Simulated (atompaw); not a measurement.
**Pseudopotential generation, with input and output: Cs**

Caesium (Cs, Z = 55), core [Kr] 4d10, reference valence 5s2 5p6 5d0 6s1 6p0, valence charge 9. Computed at this level: PAW (atompaw) potential, LDA (PW92), scalar-relativistic, made with atompaw 4.2.0.5.

## The input
```
Cs 55
LDA-PW scalarrelativistic loggrid 2001 logderivrange -4 5 226
6 6 5 0 0 0
6 0 1
6 1 0
5 2 0
0 0 0
c
c
c
c
v
v
c
c
c
v
v
c
c
v
2
3.00 2.60 2.10 2.80
n
n
y
0.35
n
custom polynom2 7 10 vanderbiltortho sinc
3 0.5 troulliermartins
2.95
3.00
2.50
3.00
3.00
3.00
```

The lines that ask for output files, and the closing END, are left off the end of the input.

Hardware: 1 CPU thread, shared host.

Command:
```bash
atompaw < Cs.input > Cs.log
```

## Log
```
 Completed calculations for Cs (AE)

 Exchange-correlation type: LDA, Perdew-Wang correlation

 Radial integration grid is logarithmic
 r0 =   1.2177596E-04 h =   6.6976779E-03   n =      2001 rmax =   8.0000000E+01

 Scalar relativistic calculation

 AEatom converged in  35 iterations
   nz     =  55.00
   delta  =       1.214102038017E-15

 All Electron Orbital energies:
  n  l      occupancy      energy
  1  0      2.0000000E+00 -2.6284292E+03
  2  0      2.0000000E+00 -4.1237183E+02
  3  0      2.0000000E+00 -8.5693922E+01
  4  0      2.0000000E+00 -1.6149274E+01
  5  0      2.0000000E+00 -1.9769903E+00
  6  0      1.0000000E+00 -1.6353819E-01
  2  1      6.0000000E+00 -3.7011365E+02
  3  1      6.0000000E+00 -7.2093725E+01
  4  1      6.0000000E+00 -1.1795520E+01
  5  1      6.0000000E+00 -1.0000289E+00
  6  1      0.0000000E+00 -5.7318460E-02
  3  2      1.0000000E+01 -5.2075957E+01
  4  2      1.0000000E+01 -5.4577331E+00
  5  2      0.0000000E+00 -3.5125903E-02

 Total energy
   Total                    :   -15561.66717503784821

 ---
 Completed calculations for Cs (SC)

 Exchange-correlation type: LDA, Perdew-Wang correlation

 Radial integration grid is logarithmic
 r0 =   1.2177596E-04 h =   6.6976779E-03   n =      2001 rmax =   8.0000000E+01

 Scalar relativistic calculation

 SCatom converged in   4 iterations
   nz     =  55.00
   delta  =       6.231650757203E-16

 Valence Electron Orbital energies:
  n  l      occupancy      energy
   5  0      2.0000000E+00 -1.9769903E+00
   6  0      1.0000000E+00 -1.6353819E-01
   5  1      6.0000000E+00 -1.0000289E+00
   6  1      0.0000000E+00 -5.7318459E-02
   5  2      0.0000000E+00 -3.5125903E-02

 Total energy
   Total                    :   -15561.66717503775544
   Valence                  :     -403.38371327955412

 PAW parameters:
       lmax =            2
         rc =    3.0045429817457108
        irc =         1511
   rc_shape =    2.6103077183019505
    rc_vloc =    2.1067179681392463
    rc_core =    2.8098915384591723
   Vloc: Norm-conserving Troullier-Martins with l= 3;e=   5.0000E-01
   Projector type: improved polynomial pseudization + Vanderbilt ortho.
   Sinc^2 compensation charge shape zeroed at   2.6103E+00

 Number of basis functions     6
 No.   n  nodes  l      Energy         Cp coeff         Occ
  1    5    4    0   -0.1976990E+01  0.9628028E+00  0.2000000E+01
  2    6    5    0   -0.1635382E+00  0.1286845E+02  0.1000000E+01
  3    5    3    1   -0.1000029E+01  0.9653753E+00  0.6000000E+01
  4    6    4    1   -0.5731846E-01  0.1440847E+03  0.0000000E+00
  5    5    2    2   -0.3512590E-01 -0.5934921E+02  0.0000000E+00
  6  999    3    2    0.3500000E+00  0.7197587E-01  0.0000000E+00

 Eigenvalues of overlap operator (in the basis of projectors):
    1        8.63457272E-01
    2        9.85756225E-01
    3        2.03294573E+00
    4        1.54983980E+04
    5        9.28514918E+04
    6        1.02584743E+06

 Orbital leakage outside PAW augmentation regions
   orb  is_core?  %out_of_sphere
   1 0    T           0.00
   2 0    T           0.00
   3 0    T           0.00
   4 0    T           0.00
   5 0    F           3.25
   6 0    F          93.49
   2 1    T           0.00
   3 1    T          -0.00
   4 1    T           0.00
   5 1    F          11.66
   6 1    F          97.65
   3 2    T           0.00
   4 2    T           0.00
   5 2    F          82.24

 Summary of PAW energies
   Total valence energy     :   -403.38376273684617
   Smooth energy            :      5.20477019270182
   One center               :   -408.58853292954797
   Smooth kinetic           :      6.05042731882746
   Vloc energy              :     -4.28735801106752
   Smooth exch-corr         :     -3.56453472091558
   One-center xc            :   -368.14422498204652
```

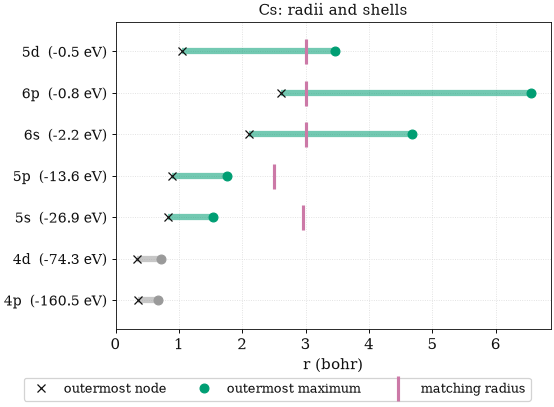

Outer shells of the all-electron reference atom: each bar runs from the outermost node (or the nucleus) to the outermost maximum of u(r); the tick is the radius chosen for the pseudo-wave. Shells without a tick have no pseudo-wave of their own. Levels, nodes and maxima are from ld1.x, scalar-relativistic.

- Radii against the shells: 5s: 2.95 bohr, outside the maximum; 5p: 2.50 bohr, outside the maximum; 6s: 3.00 bohr, between node and maximum; 6p: 3.00 bohr, between node and maximum; 5d: 3.00 bohr, between node and maximum.

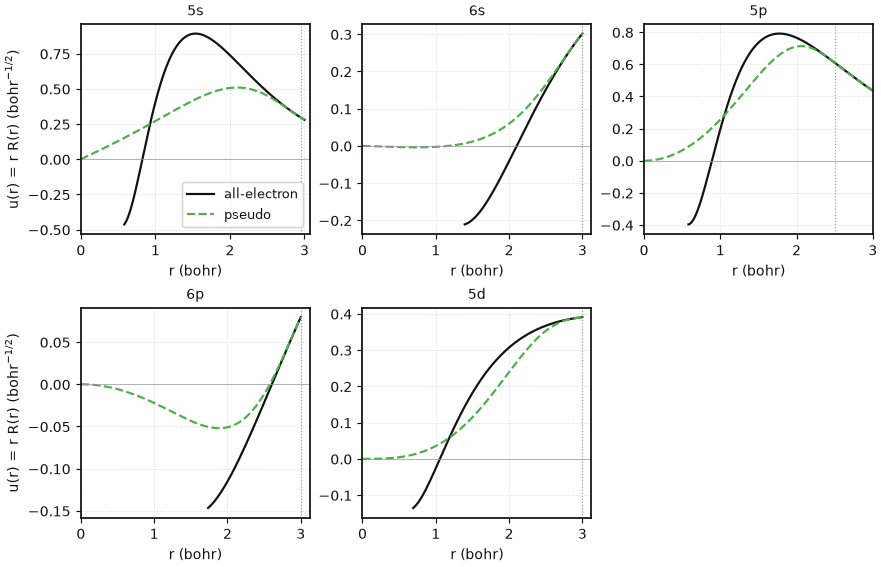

Partial waves u(r) = r R(r), all-electron (solid) and pseudo (dashed). Dotted lines mark the matching radii. The innermost oscillations of some all-electron curves aren't drawn. Pseudo-waves: 5s has no node; 6s has a shallow node near 1.1 bohr; 5p has no node; 6p has a node at about 2.6 bohr; 5d has no node. A node in 6p is allowed, since a lower shell of the same l is also in the valence.

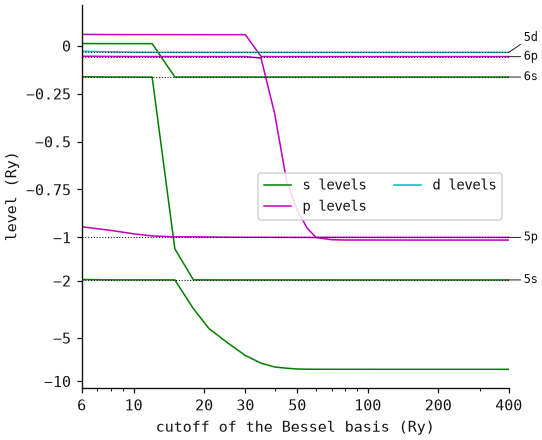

The pseudo-atom Hamiltonian at the reference potential is diagonalised in spherical Bessel functions (20 bohr box) up to the cutoff. Curves: the lowest levels of each channel that holds a bound state. Dotted lines: the all-electron valence levels.

- Ghost states: below the valence levels: s at -112.6 eV, p at -14.2 eV. A ghost is a state of the pseudo-atom that lies below a valence level of its channel, or is bound in a channel without one, and matches no all-electron valence level; bound levels above the valence ones can be real empty states. In Ry: s -8.28, p -1.04.
- All-electron valence levels: 5s: -1.98 Ry; 6s: -0.16 Ry; 5p: -1.00 Ry; 6p: -0.06 Ry; 5d: -0.04 Ry.
- Onset of the ghost: the lowest s curve lies clearly below the lowest valence level of its channel from about 18 Ry on and ends at -8.28 Ry.

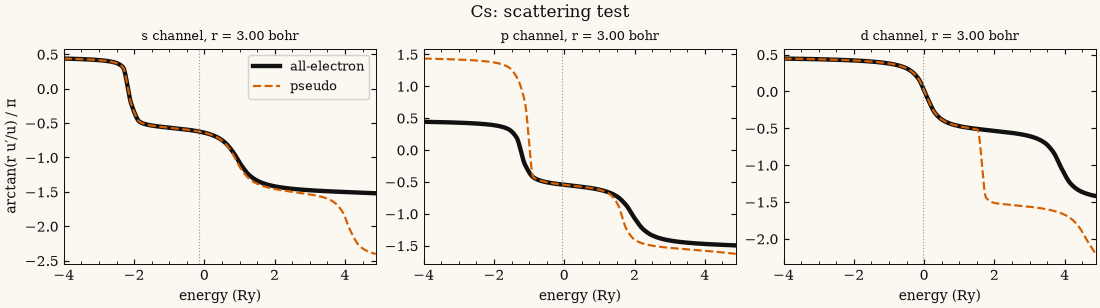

Unwrapped phase arctan(r u′/u) in units of π against energy, all-electron (solid) and pseudo (dashed); the pseudo phase is matched to the all-electron one at the reference energy. Here u = r R(r). A near-vertical step is a level narrower than the spacing of the points behind the curves. The dotted line marks the reference energy of the channel.

- Range over which the phases agree within 0.05 rad: s: up to about 0.6 Ry; p: between about -1.0 and 1.2 Ry; d: up to about 1.6 Ry.
- Ghost states: Going away from the reference energies, the phases part by more than π/2 in: s at about 4.1 Ry (above its reference energy, pseudo phase lower); p at about -1.0 Ry (below its reference energy, pseudo phase higher, at the flagged ghost); d at about 1.7 Ry (above its reference energy, pseudo phase lower). Such a step is either a state that only one of the two atoms has or an ordinary level shifted in energy. The separate test gives: ghost states below the valence levels: s at -112.6 eV, p at -14.2 eV. The other bound ghosts lie below the range of the plot.

## Key numbers

- outcome: generated, with a ghost state
- cutoffs needed: 25 Ry and 70 Ry (the cutoffs, on a coarse ladder, from which the occupation-weighted sum of valence levels, in a spherical-Bessel basis at the reference potential, stays within 10 and 1 mRy of its value at 400 Ry); ghost states and empty shells don't enter this sum
- ghost test: ghost states below the valence levels: s at -112.6 eV, p at -14.2 eV (spherical-Bessel basis up to 400 Ry, 20 bohr box)
- lowest eigenvalue of the overlap operator S in a Bessel basis (separate test): 0.29 (p channel)
- overlap eigenvalues printed by atompaw (projector basis): 0.863, 0.986, 2.03, 1.55e+04, 9.29e+04, 1.03e+06
- share of each valence orbital outside the PAW sphere: 5s 3 %, 6s 93 %, 5p 12 %, 6p 98 %, 5d 82 %
- clearest signs, in the scattering phases, of states that the all-electron atom lacks: d near 1.9 Ry
- range over which the phases arctan(r u′/u) at the test radius agree within 0.05 rad (a looser test near the poles than one of phase shifts): s: up to about 0.6 Ry; p: between about -1.0 and 1.2 Ry; d: up to about 1.6 Ry
- valence energy, all-electron and PAW: −403.3837 and −403.3838 Ry
- wall time: 10 s

## Remarks

The potential has a bound ghost state, so it can't be used as it stands. The largest overlap eigenvalue is huge, which shows projectors of very large norm; these can arise where the partial waves of a channel are much alike inside the sphere. The scattering phases part by more than π/2 and stay apart in s from about 4.1 Ry: a level there is either far displaced or one that only the pseudo-atom has.
